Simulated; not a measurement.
# Density of states of h-BN/Zr₂CO₂ MXene heterobilayer by layer

H-BN/Zr₂CO₂ MXene heterobilayer. The cell has 59 atoms, relaxed with the functional used here. Calculated with the PBE functional (a plane-wave cutoff of 420 eV and 2 × 2 × 1 k-points).

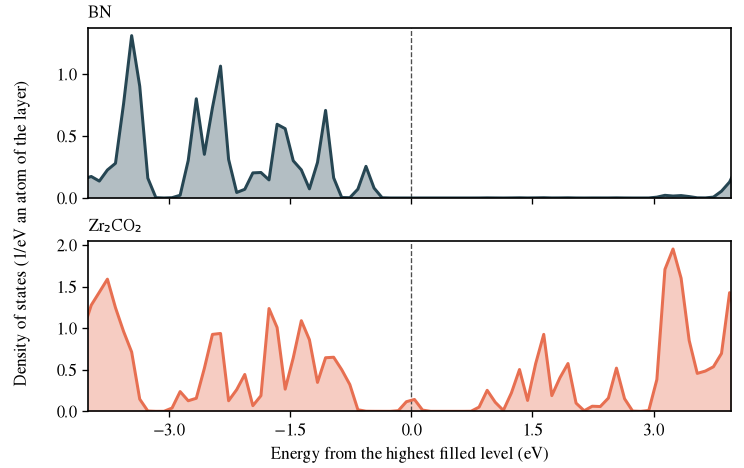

The highest filled states lie on Zr₂CO₂ (100 % of those in the uppermost 0.3 eV). The lowest empty states lie on Zr₂CO₂ (100 % of those in the first 0.3 eV). Both edges belong to the same layer, so the line-up is of type I and the gap of the stack, 1.0 eV, is set by Zr₂CO₂. Gaps from PBE are as a rule too small.

The run (SCF and DOS, PBE+D3(BJ), Zr14B12C7N12O14, 59 atoms, k-mesh 2×2×1, cutoff 420 eV) took 2.1 min on 4 threads of Arm Neoverse N1, shared host.
